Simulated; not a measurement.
# Where the states of liquid K₂Si₂O₅ at 1350 K lie

Liquid K₂Si₂O₅ at 1350 K. The cell, 126 atoms, is a snapshot of molecular dynamics with a classical force field. Computed with PBE (a plane-wave cutoff of 420 eV and the Γ point alone). The curves show what each element contributes.

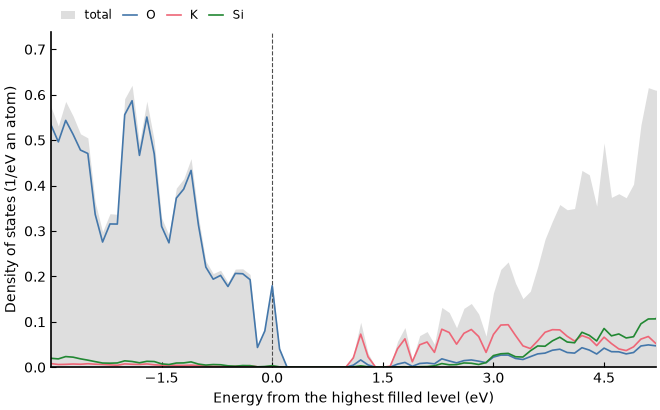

Filled and empty levels are 1.2 eV apart. Only the Γ point was run; other k-points may narrow this a little. The uppermost 1.5 eV of filled states are almost all O p. Above the gap the curves fall short of the total, since atomic orbitals describe the empty states only in part. Gaps from PBE are as a rule too small. Another cell of the same composition would give somewhat different levels, above all at the edges of the gap, where single levels can stand apart from the rest.

Run time: 4.7 s on 1 × NVIDIA H100 80GB HBM3 with 6 threads of AMD EPYC 7R13 (Zen 3), shared host (SCF and DOS, PBE, K2Si2O5, 126 atoms, k-mesh 1×1×1, cutoff 420 eV).
